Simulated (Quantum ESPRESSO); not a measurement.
# Band gap under strain: honeycomb GaN monolayer

Runs of a honeycomb GaN monolayer, by PBE in Quantum ESPRESSO; each point is a run of its own.

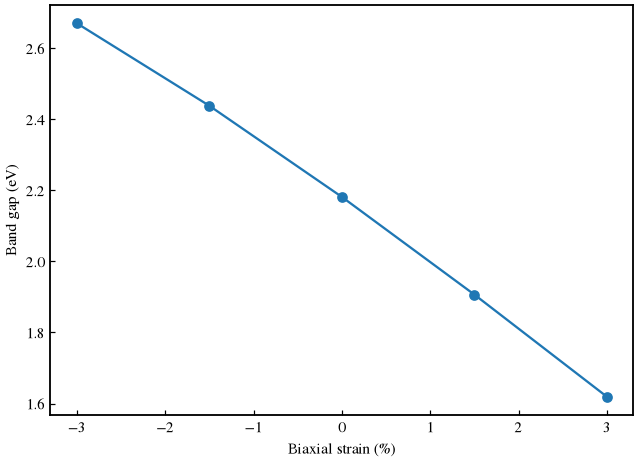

The gap is 2.18 eV in the starting cell, from which the strain counts, 2.67 eV at −3 % and 1.62 eV at +3 %. The gaps are taken between the mesh's k-points, so a finer mesh can make them a little smaller.

Unless a measurement is named, the values are calculated.

The run (Quantum ESPRESSO, whole script of 5 runs, PBE, GaN, k-mesh 12×12×1, cutoff 40 Ry) took 93 s on 2 MPI ranks of AMD EPYC 7R43 (Zen 3), shared host.

[This study's Quantum ESPRESSO runs used version 7.5.]
